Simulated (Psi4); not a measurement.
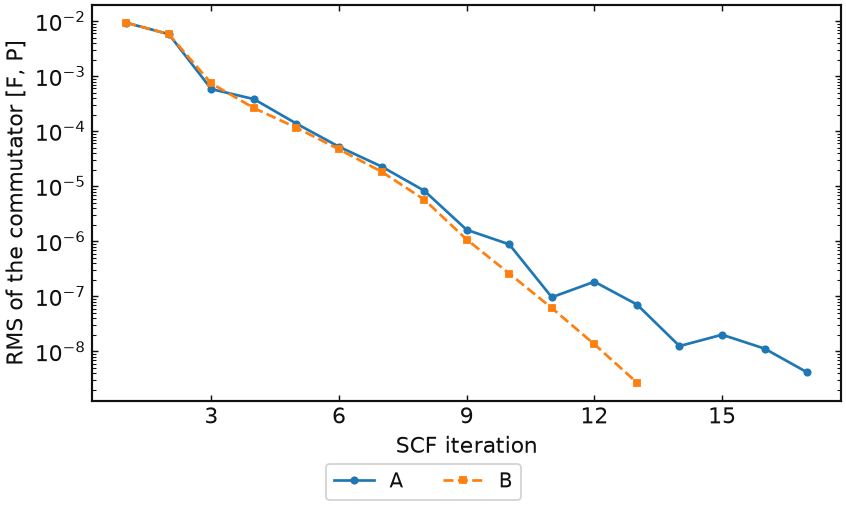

Two SCF runs that differ in one setting.
System: CHNO (SMILES N=C=O).
Method: Psi4 1.11, RHF MP2.5, cc-pVDZ.

A: damping_percentage set to 10
B: usual settings

Question: How did each SCF end?

Answer: Run B converged in 13 iterations. Run A converged in 17 iterations. Damping keeps part of the old density at each step, which slows an SCF that didn't need it. Both end at the same energy within 1 meV.

Time and hardware: of two timed runs behind this (inputs of 4 atoms), the shorter took 1.6 s of wall time and the longer 1.8 s, on one thread of Intel Xeon 6975P-C (Granite Rapids). The hosts were shared with other jobs.
